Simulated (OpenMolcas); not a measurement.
**RI-MP2/ANO-R2 (BSS, Cholesky decomposition) run of AlH5S (SMILES [AlH3-][SH2+])**

Aim: the energy change on altering one bond length of AlH5S at RI-MP2/ANO-R2 (BSS, Cholesky decomposition), from 2 runs. 

Program for the calculation: OpenMolcas 26.06.

5 further runs of the same task are left out: 2 that didn't finish, 3 set aside as unsound or not needed.

**1. The structure to begin with**

The species is AlH5S (7 atoms), meant as a singlet with charge 0. SMILES: `[AlH3-][SH2+]`. Geometry: a GFN2-xTB relaxation, a rough one for these elements and not checked as a minimum.

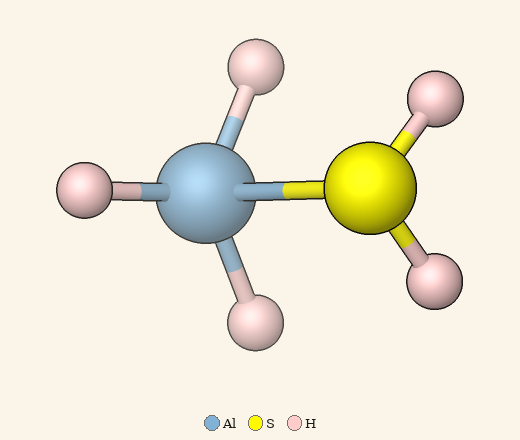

Viewed from a chosen angle; aluminium light blue, sulfur yellow, hydrogen pink.

**2. A single-point energy at RI-MP2/ANO-R2 (BSS, Cholesky decomposition)**

Input file run.input:

```
&GATEWAY
  Coord
  7
  bohr
  Al    -1.01903481    -1.44078389    -0.93462075
  S      1.77061669     1.02487407     1.97705037
  H     -0.62013253    -4.11914942     0.21873580
  H     -3.43153477     0.13403827    -0.21219735
  H      0.50221361    -0.61949002    -3.34800888
  H     -0.00319364     2.78367997     2.27169647
  H      2.80106545     2.23681212     0.02734434
  Basis = ANO-R2
  Group = NoSym
  RBSS

&SEWARD
  Low
  Expert

&SCF
  PrOrbitals = 0

&MBPT2
  Frozen = 10
```

Run with:

```
$ export MOLCAS_MEM=1860
$ pymolcas run.input > run.log
```

Output:

```text
--- Start Module: gateway ---
[...]
--- Stop Module: gateway /rc=_RC_ALL_IS_WELL_ ---
[...]
 ###    WARNING:  EXPERT option is ON!                                       ###
 ###############################################################################
               SEWARD will generate:
[...]
      Basis functions          151
[...]
--- Start Module: scf ---
[...]
       Convergence after  10 Iterations
[...]
::    Total SCF energy                               -643.8890566009
[...]
      Total spin, S                                     0.0000000000
[...]
      Total electronic charge=   34.000000
      Total            charge=   -0.000000
[...]
      Dipole Moment (debye):
      Origin of the operator (angstrom)=    0.2345   -0.0470    0.3055
                   X=  1.6250E+00               Y=  2.5341E+00               Z=  1.4185E+00           Total=  3.3279E+00
      Quadrupole Moment (debye*angstrom):
[...]
--- Stop Module: scf /rc=_RC_ALL_IS_WELL_ ---
[...]
--- Start Module: mbpt2 ---
[...]
WARNING!
Default frozen orbitals as non valence orbitals is overwritten by user input.
Default values:   7
[...]
       Reference weight ( Cref**2 )         =        0.89143
::    Total MBPT2 energy                             -644.1821564018
[...]
--- Stop Module: mbpt2 /rc=_RC_ALL_IS_WELL_ ---
[...]
```

Wall time 20 s (1 thread of Intel Xeon 6975P-C (Granite Rapids), shared host).

**3. The distorted shape**

Input file run.input:

```
&gateway
 coord
 7
 bohr
 Al    -2.56472685    -3.25871365     1.98997421
 S      0.22492465    -0.79305569     4.90164532
 H     -2.16582456    -5.93707918     3.14333075
 H     -4.97722681    -1.68389149     2.71239761
 H     -1.04347842    -2.43741978    -0.42341393
 H     -1.54888567     0.96575021     5.19629142
 H      2.80106545     2.23681212     0.02734434
 basis=ANO-R2
 group=NoSym
 rbss

&seward
 low
 expert

&scf
 prorbitals=0

&mbpt2
 frozen=10
```

Run with:

```
$ export MOLCAS_MEM=1860
$ pymolcas run.input > run.log
```

Output:

```text
--- Start Module: gateway ---
[...]
--- Stop Module: gateway /rc=_RC_ALL_IS_WELL_ ---
[...]
 ###    WARNING:  EXPERT option is ON!                                       ###
 ###############################################################################
               SEWARD will generate:
[...]
      Basis functions          151
[...]
--- Start Module: scf ---
[...]
       Convergence after  17 Iterations
[...]
::    Total SCF energy                               -643.6377350528
[...]
      Total spin, S                                     0.0000000000
[...]
      Total electronic charge=   34.000000
      Total            charge=   -0.000000
[...]
      Dipole Moment (debye):
      Origin of the operator (angstrom)=   -0.5706   -0.9939    1.8287
                   X=  2.0669E+00               Y=  3.0924E+00               Z=  2.2803E-01           Total=  3.7265E+00
      Quadrupole Moment (debye*angstrom):
[...]
--- Stop Module: scf /rc=_RC_ALL_IS_WELL_ ---
[...]
--- Start Module: mbpt2 ---
[...]
WARNING!
Default frozen orbitals as non valence orbitals is overwritten by user input.
Default values:   7
[...]
       Reference weight ( Cref**2 )         =        0.78023
::    Total MBPT2 energy                             -643.9916495136
[...]
--- Stop Module: mbpt2 /rc=_RC_ALL_IS_WELL_ ---
[...]
```

Wall time 22 s (1 thread of Intel Xeon 6975P-C (Granite Rapids), shared host).

**4. Results**

Level: RI-MP2/ANO-R2 (BSS, Cholesky decomposition), 10 core orbitals frozen.

| quantity | value |
| --- | --- |
| first shape: total energy | -644.18216 Eh |
| first shape: dipole moment (mean-field density) | 3.33 D |
| first shape: HOMO energy (Hartree–Fock orbitals) | -11.04 eV |
| first shape: LUMO energy (Hartree–Fock orbitals) | 1.38 eV |
| first shape: HOMO–LUMO gap (Hartree–Fock orbitals) | 12.42 eV |
| first shape: correlation energy (10 core orbitals frozen) | -293.1 mEh |
| distorted shape: total energy | -643.99165 Eh |
| distorted shape: dipole moment (mean-field density) | 3.73 D |
| distorted shape: HOMO energy (Hartree–Fock orbitals) | -9.64 eV |
| distorted shape: LUMO energy (Hartree–Fock orbitals) | -4.30 eV |
| distorted shape: HOMO–LUMO gap (Hartree–Fock orbitals) | 5.33 eV |
| distorted shape: correlation energy (10 core orbitals frozen) | -353.9 mEh |
| energy change with the S2–H7 bond stretched from 1.332 to 3.329 Å | 5.184 eV |

In words: One bond (distorted shape) is far stretched, which a spin-restricted single reference describes badly; perturbation theory on it can break down and give far too much correlation. With the S2–H7 bond stretched from 1.332 to 3.329 Å the energy rises by 5.18 eV (500 kJ/mol). The first shape isn't relaxed at this level, so the change isn't measured from a minimum. A restricted reference can't describe the breaking bond well at this length.
